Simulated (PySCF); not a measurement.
C$_{5}$H$_{9}$NOSi: excited-state calculation

- system: C$_{5}$H$_{9}$NOSi
- method: TDDFT PBE0/IGLO-II, vertical, gas phase, core orbitals frozen in the response (PySCF 2.14.0)

Some settings of this run were made unusual or wrong on purpose. The geometry comes from this level: GFN2-xTB.

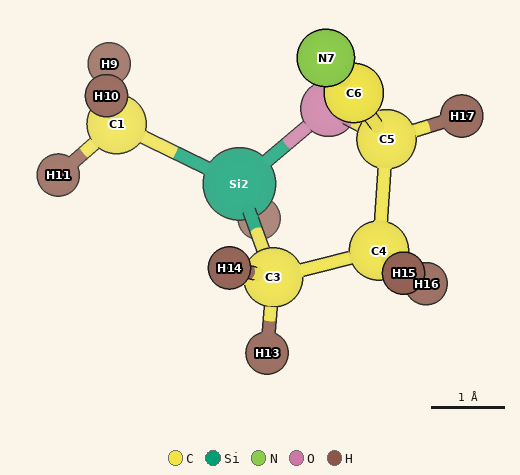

Figure 1. The structure (ball-and-stick view, seen at a tilt; atoms are numbered from 1 in the order of the input).

Input file:
```
{"job": {"kind": "uv", "xc": "PBE0", "basis": "IGLO-II", "nstates": 1, "ntriplets": 2, "tda": false, "scf": {"guess": "random", "max_cycle": 89}, "grid": 0}, "charge": 0, "multiplicity": 1}
C      2.367998     0.810862    -0.243807
Si     1.089267    -0.471454     0.293896
C     -0.269216    -0.868333    -0.987615
C     -1.517154    -0.886645    -0.109266
C     -1.301362     0.175558     0.985357
C     -1.633282     1.486430     0.456197
N     -1.873938     2.511937     0.012642
O      0.041312     0.152586     1.402718
H      2.987751     1.096942     0.599518
H      1.901238     1.712493    -0.631718
H      3.021549     0.410596    -1.010752
H      1.664032    -1.674845     0.897810
H     -0.155284    -1.809537    -1.517656
H     -0.350033    -0.079810    -1.736338
H     -2.435296    -0.684848    -0.663119
H     -1.609039    -1.857829     0.379381
H     -1.935541    -0.012073     1.862842
```

The first line tells a small driver script what to run in PySCF; the rest is the geometry in Å.

Run on 1 CPU thread, shared host.

Command:
```bash
OMP_NUM_THREADS=1 python <driver script> task.json out
```

What the program printed:
```
start from random orthonormal orbitals
final grid: 14784 points
cycle   1  E = -481.8316488039  dE = -5.875e+02  |g| = 3.242e+01  |ddm| = 3.607e+02
cycle   2  E = -412.6664010208  dE =  6.917e+01  |g| = 1.644e+01  |ddm| = 1.295e+02
cycle   3  E = -431.8665506573  dE = -1.920e+01  |g| = 2.958e+01  |ddm| = 1.289e+02
cycle   4  E = -501.1997265957  dE = -6.933e+01  |g| = 2.490e+01  |ddm| = 1.634e+01
cycle   5  E = -519.9982931984  dE = -1.880e+01  |g| = 2.268e+01  |ddm| = 9.469e+00
cycle   6  E = -532.3993143546  dE = -1.240e+01  |g| = 2.054e+01  |ddm| = 4.152e+00
cycle   7  E = -556.7511666824  dE = -2.435e+01  |g| = 1.715e+01  |ddm| = 4.896e+00
cycle   8  E = -568.8675042433  dE = -1.212e+01  |g| = 1.459e+01  |ddm| = 5.648e+00
cycle   9  E = -590.9091094480  dE = -2.204e+01  |g| = 1.055e+01  |ddm| = 6.651e+00
cycle  10  E = -591.9180866100  dE = -1.009e+00  |g| = 8.694e+00  |ddm| = 9.140e+00
cycle  11  E = -526.4594056997  dE =  6.546e+01  |g| = 1.484e+01  |ddm| = 6.111e+01
cycle  12  E = -611.3642938177  dE = -8.490e+01  |g| = 3.171e+00  |ddm| = 6.130e+01
cycle  13  E = -608.5185945867  dE =  2.846e+00  |g| = 4.183e+00  |ddm| = 1.411e+01
cycle  14  E = -614.9136891067  dE = -6.395e+00  |g| = 6.813e-01  |ddm| = 1.170e+01
cycle  15  E = -614.9272501958  dE = -1.356e-02  |g| = 6.089e-01  |ddm| = 9.245e-01
cycle  16  E = -615.0094346806  dE = -8.218e-02  |g| = 1.473e-01  |ddm| = 4.242e-01
cycle  17  E = -615.0132129409  dE = -3.778e-03  |g| = 7.444e-02  |ddm| = 1.188e-01
cycle  18  E = -615.0142976889  dE = -1.085e-03  |g| = 2.882e-02  |ddm| = 6.549e-02
cycle  19  E = -615.0144885762  dE = -1.909e-04  |g| = 8.947e-03  |ddm| = 2.672e-02
cycle  20  E = -615.0145075211  dE = -1.894e-05  |g| = 2.584e-03  |ddm| = 8.695e-03
cycle  21  E = -615.0145090382  dE = -1.517e-06  |g| = 4.217e-04  |ddm| = 2.546e-03
cycle  22  E = -615.0145090778  dE = -3.959e-08  |g| = 1.571e-04  |ddm| = 4.527e-04
cycle  23  E = -615.0145090821  dE = -4.312e-09  |g| = 6.162e-05  |ddm| = 1.579e-04
cycle  24  E = -615.0145090828  dE = -7.071e-10  |g| = 8.849e-06  |ddm| = 5.036e-05
converged SCF energy = -615.0145090828

Static polarisability (au): isotropic 80.175, principal 67.842 83.747 88.936

Singlet excitations
state   eV       nm        f      main configurations
  1   7.3576    168.5   0.00474   H->L 0.91

Triplet excitations (Tamm-Dancoff, eV): 6.3661 6.8482
```

What the run reported:

| quantity | value |
| --- | --- |
| outcome | converged |
| total energy | −615.014509 hartree |
| HOMO | −8.42 eV |
| LUMO | 0.38 eV |
| dipole moment | 3.63 D |
| mean polarisability | 80.18 a.u. |
| lowest singlet excitation | 7.36 eV |
| wall time | 34 s |
| peak memory | 0.92 GiB |

Some settings of this run were drawn to be unusual or wrong; see grid = 0. It converged; results that depend on the unusual settings are not reference values.

Hardware: one thread of Arm Neoverse V1. The machine was shared with other jobs.
